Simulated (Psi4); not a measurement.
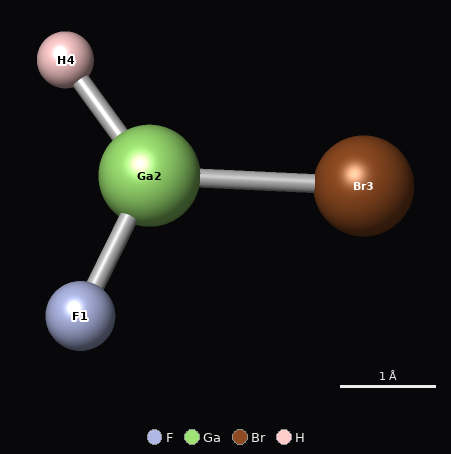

Figure 1. The input geometry (ball-and-stick view, seen at a tilt; atoms are numbered from 1 in the order of the input). Sticks mark near contacts.

**Energy and gradient calculation of GaHBrF**

System: GaHBrF, SMILES [F][GaH][Br].
Method: r2SCAN/def2-TZVP, RKS (Psi4 1.11).

The geometry comes from this level: PBE0-D4/def2-TZVP.

**Input file (input.in)**
```
memory 1600 mb

molecule {
  0 1
  F     -1.669900    -0.445200     0.074400
  Ga    -0.035400     0.145800    -0.083200
  Br     1.531000    -1.293300     0.695900
  H      0.229800     1.532300    -0.707300
  symmetry c1
}

set {
  basis def2-TZVP
  scf_type df
  guess sapgau
}

e, wfn = gradient("r2scan", return_wfn=True)
print_variables()
```

Hardware: 1 thread of Intel Xeon (Granite Rapids), 64 GiB of memory available, shared host.

Launch command:
```bash
psi4 -i input.in -o input.out -n 1
```

**The program's output**
```
Psi4 1.11 release

gradient() will perform analytic gradient computation.

   => Loading Basis Set <=

    Name: DEF2-TZVP
    Role: ORBITAL
    Keyword: BASIS

         ---------------------------------------------------------
                                   SCF
                              RKS Reference
                        1 Threads,   1525 MiB Core
         ---------------------------------------------------------

  ==> Geometry <==

    Molecular point group: c1
    Full point group: C1

    Geometry (in Angstrom), charge = 0, multiplicity = 1:

       Center              X                  Y                   Z               Mass
    ------------   -----------------  -----------------  -----------------  -----------------
         F           -2.187565190387     0.144192041070    -0.222801480917    18.998403162730
         GA          -0.553065190387     0.735192041070    -0.380401480917    68.925573500000
         BR           1.013334809613    -0.703907958930     0.398698519083    78.918337600000
         H           -0.287865190387     2.121692041070    -1.004501480917     1.007825032230

  Running in c1 symmetry.

  Rotational constants: A =      0.49198  B =      0.06370  C =      0.05640 [cm^-1]
  Rotational constants: A =  14749.19049  B =   1909.80851  C =   1690.86567 [MHz]
  Nuclear repulsion =  405.256326614506179

  Charge       = 0
  Multiplicity = 1
  Electrons    = 76
  Nalpha       = 38
  Nbeta        = 38

  ==> Algorithm <==

  SCF Algorithm Type is DF.
  DIIS enabled.
  MOM disabled.
  Fractional occupation disabled.
  Guess Type is SAPGAU.
  Energy threshold   = 1.00e-08
  Density threshold  = 1.00e-08
  Integral threshold = 1.00e-12

  ==> Primary Basis <==

  Basis Set: DEF2-TZVP
    Blend: DEF2-TZVP
    Number of shells: 47
    Number of basis functions: 133
    Number of Cartesian functions: 152
    Spherical Harmonics?: true
    Max angular momentum: 3

  ==> DFT Potential <==

   => LibXC <=

    Version 7.1.2

   => Composite Functional: R2SCAN <=

    r2SCAN Meta-GGA XC Functional  (0.1021/acs.jpclett.0c02405)

    Deriv               =              1
    GGA                 =           TRUE
    Meta                =           TRUE

    Exchange Hybrid     =          FALSE
    MP2 Hybrid          =          FALSE

   => Exchange Functionals <=

    1.0000   XC_MGGA_X_R2SCAN

   => Correlation Functionals <=

    1.0000   XC_MGGA_C_R2SCAN

   => LibXC Density Thresholds  <==

    XC_MGGA_C_R2SCAN:  1.00E-15
    XC_MGGA_X_R2SCAN:  1.00E-11

   => Molecular Quadrature <=

    Radial Scheme          =       TREUTLER
    Pruning Scheme         =           NONE
    Nuclear Scheme         =       TREUTLER

    Blocking Scheme        =         OCTREE
    BS radius alpha        =              1
    Pruning alpha          =              1
    Radial Points          =             75
    Spherical Points       =            302
    Total Points           =          86377
    Total Blocks           =            715
    Max Points             =            256
    Max Functions          =            126
    Weights Tolerance      =       1.00E-15

   => Loading Basis Set <=

    Name: (DEF2-TZVP AUX)
    Role: JKFIT
    Keyword: DF_BASIS_SCF

   => Loading Basis Set <=

    Name: SAP_HELFEM_LARGE
    Role: ORBITAL
    Keyword: SAPGAU_BASIS

  ==> Integral Setup <==

  DFHelper Memory: AOs need 0.086 GiB; user supplied 0.523 GiB.
  SCF_SUBTYPE=INCORE selected. In-core MEM_DF algorithm will be used.
  Using in-core AOs.

  ==> MemDFJK: Density-Fitted J/K Matrices <==

    J tasked:                   Yes
    K tasked:                    No
    wK tasked:                   No
    Memory [MiB]:               535
    Algorithm:                 Core
    Schwarz Cutoff:           1E-12
    Mask sparsity (%):       4.8844
    Fitting Condition:        1E-10

   => Auxiliary Basis Set <=

  Basis Set: (DEF2-TZVP AUX)
    Blend: DEF2-UNIVERSAL-JKFIT
    Number of shells: 151
    Number of basis functions: 627
    Number of Cartesian functions: 855
    Spherical Harmonics?: true
    Max angular momentum: 5

  Cached 100.0% of DFT collocation blocks in 0.595 [GiB].

  Minimum eigenvalue in the overlap matrix is 6.5602500273E-03.
  Reciprocal condition number of the overlap matrix is 1.5095803777E-03.
    Using symmetric orthogonalization.

  ==> Pre-Iterations <==

   -------------------------------------------------------
    Irrep   Nso     Nmo     Nalpha   Nbeta   Ndocc  Nsocc
   -------------------------------------------------------
     A        133     133      38      38      38       0
   -------------------------------------------------------
    Total     133     133      38      38      38       0
   -------------------------------------------------------

  ==> Iterations <==

                           Total Energy        Delta E     RMS |[F,P]|

   @DF-RKS iter   1: -4599.25283516447780   -4.59925e+03   8.56396e-03 ADIIS/DIIS
   @DF-RKS iter   2: -4598.48152155709340    7.71314e-01   1.31015e-02 ADIIS/DIIS
   @DF-RKS iter   3: -4599.43234418442080   -9.50823e-01   4.07687e-03 ADIIS/DIIS
   @DF-RKS iter   4: -4599.51867572685296   -8.63315e-02   1.36229e-03 ADIIS/DIIS
   @DF-RKS iter   5: -4599.52967213875036   -1.09964e-02   4.67107e-04 ADIIS/DIIS
   @DF-RKS iter   6: -4599.53176545700444   -2.09332e-03   1.75522e-04 ADIIS/DIIS
   @DF-RKS iter   7: -4599.53187005690779   -1.04600e-04   4.49908e-05 DIIS
   @DF-RKS iter   8: -4599.53188226095062   -1.22040e-05   1.44215e-05 DIIS
   @DF-RKS iter   9: -4599.53188359422529   -1.33327e-06   1.92771e-06 DIIS
   @DF-RKS iter  10: -4599.53188362313813   -2.89128e-08   3.55107e-07 DIIS
   @DF-RKS iter  11: -4599.53188362490073   -1.76260e-09   6.11706e-08 DIIS
   @DF-RKS iter  12: -4599.53188362492165   -2.09184e-11   1.01556e-08 DIIS
   @DF-RKS iter  13: -4599.53188362493165   -1.00044e-11   1.95896e-09 DIIS
  Energy and wave function converged.

  ==> Post-Iterations <==

   Electrons on quadrature grid:
      Ntotal   =   75.9999561018 ; deviation = -4.390e-05

    Orbital Energies [Eh]
    ---------------------

    Doubly Occupied:

       1A   -482.229216     2A   -372.029158     3A    -62.307831
       4A    -56.087618     5A    -56.086005     6A    -56.085585
       7A    -45.777788     8A    -40.503219     9A    -40.498934
      10A    -40.497926    11A    -24.453237    12A     -8.639332
      13A     -6.441696    14A     -6.435805    15A     -6.434372
      16A     -5.491056    17A     -3.762624    18A     -3.752688
      19A     -3.749972    20A     -2.540196    21A     -2.538690
      22A     -2.537709    23A     -2.533322    24A     -2.533256
      25A     -1.103361    26A     -0.811347    27A     -0.803348
      28A     -0.801182    29A     -0.800696    30A     -0.794400
      31A     -0.733569    32A     -0.456927    33A     -0.374029
      34A     -0.368552    35A     -0.360562    36A     -0.321184
      37A     -0.297370    38A     -0.287071

    Virtual:

      39A     -0.078125    40A     -0.060685    41A      0.017647
      42A      0.101140    43A      0.122520    44A      0.155857
      45A      0.167312    46A      0.185257    47A      0.190669
      48A      0.198499    49A      0.221329    50A      0.225889
      51A      0.286545    52A      0.290212    53A      0.323119
      54A      0.327647    55A      0.369766    56A      0.390004
      57A      0.434544    58A      0.449932    59A      0.491774
      60A      0.550856    61A      0.617292    62A      0.683209
      63A      0.770375    64A      0.782012    65A      0.796810
      66A      0.835183    67A      0.841372    68A      0.890817
      69A      0.900642    70A      0.915694    71A      0.952564
      72A      0.985549    73A      0.994771    74A      1.012398
      75A      1.038517    76A      1.042218    77A      1.205602
      78A      1.362364    79A      1.366663    80A      1.411026
      81A      1.467144    82A      1.524179    83A      1.526276
      84A      1.565195    85A      1.569069    86A      1.599172
      87A      1.634297    88A      1.640853    89A      1.650277
      90A      1.748823    91A      1.820703    92A      1.847318
      93A      1.917693    94A      1.983825    95A      2.068044
      96A      2.068407    97A      2.186781    98A      2.237682
      99A      2.310989   100A      2.326031   101A      2.362532
     102A      2.406821   103A      2.417104   104A      2.537808
     105A      2.649630   106A      2.786746   107A      3.149951
     108A      3.313795   109A      3.410910   110A      3.427249
     111A      3.680294   112A      3.897407   113A      3.995071
     114A      4.061922   115A      4.073008   116A      4.133795
     117A      4.200494   118A      4.450799   119A      5.229567
     120A      6.995498   121A      6.996112   122A      6.999421
     123A      7.004792   124A      7.011645   125A      7.029872
     126A      7.064255   127A      7.384584   128A      8.377566
     129A      8.395123   130A      8.607002   131A      8.655127
     132A      8.900081   133A     56.860818

    Final Occupation by Irrep:
              A
    DOCC [    38 ]
    NA   [    38 ]
    NB   [    38 ]

  @DF-RKS Final Energy: -4599.53188362493165

   => Energetics <=

    Nuclear Repulsion Energy =            405.2563266145061789
    One-Electron Energy =               -7215.3709847250056555
    Two-Electron Energy =                2387.8362604794847357
    DFT Exchange-Correlation Energy =    -177.2534859939165983
    Empirical Dispersion Energy =           0.0000000000000000
    VV10 Nonlocal Energy =                  0.0000000000000000
    Total Energy =                      -4599.5318836249316519

Computation Completed

Properties will be evaluated at   0.000000,   0.000000,   0.000000 [a0]

Properties computed using the SCF density matrix

 Multipole Moments:

 ------------------------------------------------------------------------------------
     Multipole            Electronic (a.u.)      Nuclear  (a.u.)        Total (a.u.)
 ------------------------------------------------------------------------------------

 L = 1.  Multiply by 2.5417464519 to convert [e a0] to [Debye]
 Dipole X            :          3.5001987           -3.1260879            0.3741109
 Dipole Y            :         -2.3557620            2.9736638            0.6179018
 Dipole Z            :          1.3420120           -1.6019446           -0.2599326
 Magnitude           :                                                    0.7676760

 ------------------------------------------------------------------------------------

	total time  =          6 seconds =       0.10 minutes

         ------------------------------------------------------------
                                   SCF GRAD
         ------------------------------------------------------------

  ==> Geometry <==

    Molecular point group: c1
    Full point group: C1

    Geometry (in Angstrom), charge = 0, multiplicity = 1:

       Center              X                  Y                   Z               Mass
    ------------   -----------------  -----------------  -----------------  -----------------
         F           -2.187565190387     0.144192041070    -0.222801480917    18.998403162730
         GA          -0.553065190387     0.735192041070    -0.380401480917    68.925573500000
         BR           1.013334809613    -0.703907958930     0.398698519083    78.918337600000
         H           -0.287865190387     2.121692041070    -1.004501480917     1.007825032230

  Nuclear repulsion =  405.256326614506179

  ==> Basis Set <==

  Basis Set: DEF2-TZVP
    Blend: DEF2-TZVP
    Number of shells: 47
    Number of basis functions: 133
    Number of Cartesian functions: 152
    Spherical Harmonics?: true
    Max angular momentum: 3

  ==> DFJKGrad: Density-Fitted SCF Gradients <==

    Gradient:                    1
    J tasked:                  Yes
    K tasked:                   No
    wK tasked:                  No
    Integrals threads:           1
    Memory [MiB]:             1144
    Schwarz Cutoff:          1E-12
    Fitting Condition:       1E-10

   => Auxiliary Basis Set <=

  Basis Set: (DEF2-TZVP AUX)
    Blend: DEF2-UNIVERSAL-JKFIT
    Number of shells: 151
    Number of basis functions: 627
    Number of Cartesian functions: 855
    Spherical Harmonics?: true
    Max angular momentum: 5

  ==> DFT Potential <==

   => LibXC <=

    Version 7.1.2

   => Composite Functional: R2SCAN <=

    r2SCAN Meta-GGA XC Functional  (0.1021/acs.jpclett.0c02405)

    Deriv               =              1
    GGA                 =           TRUE
    Meta                =           TRUE

    Exchange Hybrid     =          FALSE
    MP2 Hybrid          =          FALSE

   => Exchange Functionals <=

    1.0000   XC_MGGA_X_R2SCAN

   => Correlation Functionals <=

    1.0000   XC_MGGA_C_R2SCAN

   => LibXC Density Thresholds  <==

    XC_MGGA_C_R2SCAN:  1.00E-15
    XC_MGGA_X_R2SCAN:  1.00E-11

   => Molecular Quadrature <=

    Radial Scheme          =       TREUTLER
    Pruning Scheme         =           NONE
    Nuclear Scheme         =       TREUTLER

    Blocking Scheme        =         OCTREE
    BS radius alpha        =              1
    Pruning alpha          =              1
    Radial Points          =             75
    Spherical Points       =            302
    Total Points           =          86377
    Total Blocks           =            715
    Max Points             =            256
    Max Functions          =            126
    Weights Tolerance      =       1.00E-15

  -Total Gradient:
     Atom            X                  Y                   Z
    ------   -----------------  -----------------  -----------------
       1       -0.000478842611     0.000098445619    -0.000079266397
       2       -0.000821791132    -0.001283155242     0.000534983268
       3       -0.001079043382     0.001220414517    -0.000642523931
       4        0.000311578747     0.001504428915    -0.000674831677

	total time  =          2 seconds =       0.03 minutes

  Variable Map:
  ----------------------------------------------------------------------------
  "CURRENT ENERGY"              =>   -4599.531883624932
  "CURRENT REFERENCE ENERGY"    =>   -4599.531883624932
  "DD SOLVATION ENERGY"         =>       0.000000000000
  "DFT FUNCTIONAL TOTAL ENERGY" =>   -4599.531883624932
  "DFT TOTAL ENERGY"            =>   -4599.531883624932
  "DFT VV10 ENERGY"             =>       0.000000000000
  "DFT XC ENERGY"               =>    -177.253485993917
  "GRID ELECTRONS ALPHA"        =>      37.999978050894
  "GRID ELECTRONS BETA"         =>      37.999978050894
  "GRID ELECTRONS TOTAL"        =>      75.999956101788
  "NUCLEAR REPULSION ENERGY"    =>     405.256326614506
  "ONE-ELECTRON ENERGY"         =>   -7215.370984725006
  "PCM POLARIZATION ENERGY"     =>       0.000000000000
  "PE ENERGY"                   =>       0.000000000000
  "SCF ITERATION ENERGY"        =>   -4599.531883624932
  "SCF ITERATIONS"              =>      13.000000000000
  "SCF TOTAL ENERGY"            =>   -4599.531883624932
  "TWO-ELECTRON ENERGY"         =>    2387.836260479485
  "XC GRID RADIAL POINTS"       =>      75.000000000000
  "XC GRID SPHERICAL POINTS"    =>     302.000000000000
  "XC GRID TOTAL POINTS"        =>   86377.000000000000

  Array Variable Map:
  ----------------------------------------------------------------------------
  "CURRENT DIPOLE"              =>       0.374110852125 ... -0.259932555760 1 by 3
  "CURRENT GRADIENT"            =>      -0.000478842611 ... -0.000674831677 4 by 3
  "DFT TOTAL GRADIENT"          =>      -0.000478842611 ... -0.000674831677 4 by 3
  "SCF DIPOLE"                  =>       0.374110852125 ... -0.259932555760 1 by 3
  "SCF TOTAL ENERGIES"          =>   -4599.252835164478 ... -4599.531883624932 1 by 13
  "SCF TOTAL GRADIENT"          =>      -0.000478842611 ... -0.000674831677 4 by 3

    Psi4 run time: 0:00:08.48
```

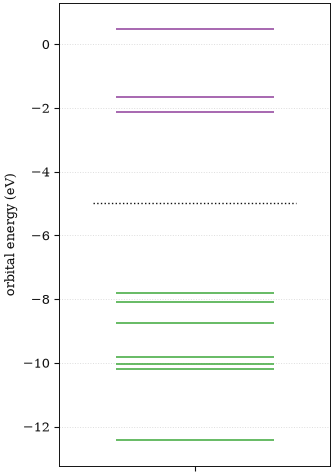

Figure 2. Orbital energies near the frontier; the dotted line parts filled from empty levels, and levels within 0.02 eV of each other stand side by side. Highest filled −7.81 eV, lowest empty −2.13 eV, 5.68 eV apart.

**Summary**

| quantity | value |
| --- | --- |
| outcome | converged |
| total energy | −4599.531884 hartree |
| basis functions | 133 |
| largest force | 0.090 eV/Å |
| HOMO | −7.81 eV |
| LUMO | −2.13 eV |
| dipole moment | 1.95 D |
| wall time | 9.6 s |
| peak memory | 0.99 GiB |
